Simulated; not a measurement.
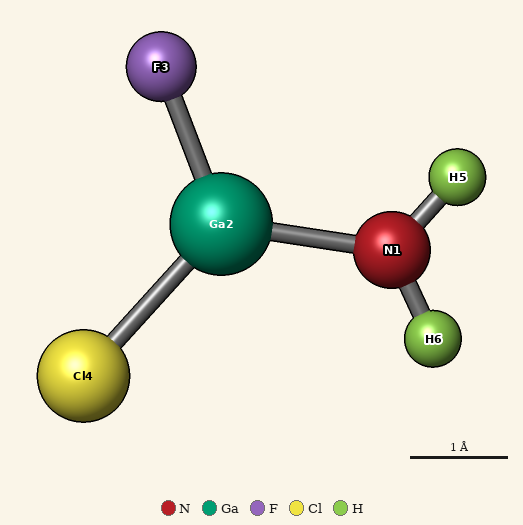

**Figure 1.** The input geometry (ball-and-stick view, seen on its broad side; atoms are numbered from 1 in the order of the input). Sticks mark near contacts.

**Run report: GaNH2ClF, single-point calculation**

- system: GaNH2ClF, SMILES [NH2][Ga]([F])[Cl]
- method: MP2/def2-SVP, RHF

The geometry was optimised with wB97X-V/def2-SVP.

**The input**
```yaml
crystal:
  periodic: [false, false, false]
  atoms:
    - {symbol: "N", position_ang: [-0.244905, 1.005410, 0.019342]}
    - {symbol: Ga, position_ang: [0.237899, -0.714506, 0.018913]}
    - {symbol: F, position_ang: [1.580562, -1.231073, 1.005135]}
    - {symbol: Cl, position_ang: [-0.738967, -2.207792, -1.132211]}
    - {symbol: H, position_ang: [0.222697, 1.714865, 0.571411]}
    - {symbol: H, position_ang: [-1.015185, 1.369296, -0.528791]}
basis:
  gaussian:
    orbitals: def2-SVP
magnetization:
  spin_polarized: false
  initial_magnetization: 0
correlation:
  method: mp2
  frozen_orbitals: {Cl: 5, F: 1, Ga: 9, H: 0, "N": 1}
```

Machine: 1 thread of Arm Neoverse V2, 24 GiB of memory available, shared host.

Launched with:
```bash
dft run job.yaml --threads 1 --pin off --max-ram 3480MiB --events-out events.jsonl --progress --plain --runs-dir runs
```

**What the program printed**
```
Functional definition: HF
  name "HF"
  exchange = exact_x
  correlation = 0
851 factors; integrals over basis functions are off by at most 8.1e-4 eV
mean field evaluation 1: about -69043.3614 eV, gradient 4.0e1 eV
mean field evaluation 2: about -69043.3952 eV, gradient 4.0e1 eV
mean field evaluation 4: about -69046.5377 eV, gradient 2.5e0 eV
mean field evaluation 8: about -69046.5626 eV, gradient 3.2e-4 eV
mean field -69046.56255832 eV, -2537.4143725773 hartree, gradient 1.2e-6 eV, S^2 0.000000; 0 other end points of the search recorded, 0 dependent functions left out
16 core orbitals not correlated: weight in the atoms' cores, before any rotation towards them, 1.000 or more for the frozen orbitals, at most 0.000 for the correlated occupied ones
reference -69046.56255832 eV, -2537.4143725773 hartree; 17, 17 occupied and 55, 55 virtual orbitals, 851 factors
second order -18.99045021 eV of doubles, -0.00000000 eV of singles
Total energy: -69065.55300853 eV, -2538.1122587504 hartree
```

**Summary**

- outcome: converged
- total energy: −2538.112259 hartree
- SCF energy: −2537.414373 hartree
- MP2 energy: −2538.112259 hartree
- correlation energy: −0.697886 hartree
- basis functions: 88
- SCF solution under orbital rotations: stable
- wall time: 1.2 s
- peak memory: 0.14 GiB
